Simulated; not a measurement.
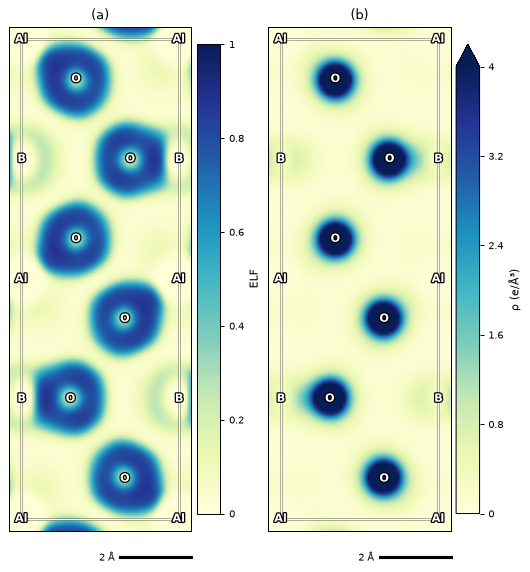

Figure. AlBO$_{3}$. (a) electron localisation function; (b) valence pseudo-density on the (010) plane of the conventional cell.

Space group R-3c; a generated structure, not necessarily the stable one; changed on purpose from its base cell (volume × 0.94, shape and atoms relaxed); computed pressure about 14 GPa in this cell.

Method: DFT PBE, scalar-relativistic, plane waves, PAW.

In a PAW calculation such maps are meaningful between the atoms, not at the nuclei.

```yaml
crystal:
  lattice:
    - [4.43503, 0.00000, 0.00000]
    - [-2.21751, 3.84085, 0.00000]
    - [0.00000, 0.00000, 13.50317]
  atoms:
    - { symbol: Al, position: [0.00000, 0.00000, 0.00000] }
    - { symbol: Al, position: [0.66667, 0.33333, 0.33333] }
    - { symbol: Al, position: [0.33333, 0.66667, 0.66667] }
    - { symbol: Al, position: [0.33333, 0.66667, 0.16667] }
    - { symbol: Al, position: [0.00000, 0.00000, 0.50000] }
    - { symbol: Al, position: [0.66667, 0.33333, 0.83333] }
    - { symbol: B, position: [0.00000, 0.00000, 0.25000] }
    - { symbol: B, position: [0.66667, 0.33333, 0.58333] }
    - { symbol: B, position: [0.33333, 0.66667, 0.91667] }
    - { symbol: B, position: [0.66667, 0.33333, 0.08333] }
    - { symbol: B, position: [0.33333, 0.66667, 0.41667] }
    - { symbol: B, position: [0.00000, 0.00000, 0.75000] }
    - { symbol: O, position: [0.31000, 0.00000, 0.25000] }
    - { symbol: O, position: [0.97666, 0.33333, 0.58333] }
    - { symbol: O, position: [0.64333, 0.66667, 0.91667] }
    - { symbol: O, position: [0.00000, 0.31000, 0.25000] }
    - { symbol: O, position: [0.66667, 0.64333, 0.58333] }
    - { symbol: O, position: [0.33333, 0.97666, 0.91667] }
    - { symbol: O, position: [0.69000, 0.69000, 0.25000] }
    - { symbol: O, position: [0.35667, 0.02334, 0.58333] }
    - { symbol: O, position: [0.02334, 0.35667, 0.91667] }
    - { symbol: O, position: [0.35667, 0.33333, 0.08333] }
    - { symbol: O, position: [0.02334, 0.66667, 0.41667] }
    - { symbol: O, position: [0.69000, 0.00000, 0.75000] }
    - { symbol: O, position: [0.66667, 0.02334, 0.08333] }
    - { symbol: O, position: [0.33333, 0.35667, 0.41667] }
    - { symbol: O, position: [0.00000, 0.69000, 0.75000] }
    - { symbol: O, position: [0.97666, 0.64333, 0.08333] }
    - { symbol: O, position: [0.64333, 0.97666, 0.41667] }
    - { symbol: O, position: [0.31000, 0.31000, 0.75000] }
```

Describe what can be read from this map.

The section cuts through Al, B and O sites. B–O (1.37 Å): ρ is about 2.1 e/Å³ halfway; the ELF peaks at about 0.90 between the atoms, as expected for a shared but strongly polarised pair. Al–O (1.90 Å): the density is about 0.58 e/Å³ at the midpoint; the ELF peaks at about 0.90 in the valence shell of O, 0.7 Å from its nucleus, and is about 0.85 at the midpoint. Between the atoms the lowest density in this plane is 0.06 e/Å³.

Does the calculation make it a metal, or give it a gap?

It is gapped, with a Kohn–Sham gap of 6.0 eV on the k-point mesh (the band edges may lie off the mesh, which would make the gap smaller).

The PBE fixed-volume relaxation behind this (10 atoms in its input) took 28 s (wall time) on one thread of Arm Neoverse V1, with a peak memory of 0.38 GiB. Command: `dft run input.yaml --threads 1 --pin off --max-ram 2560MiB --backend cpu --events-out ev --progress --plain --runs-dir out`. The host was shared, so the time is rough. The program was a development build.
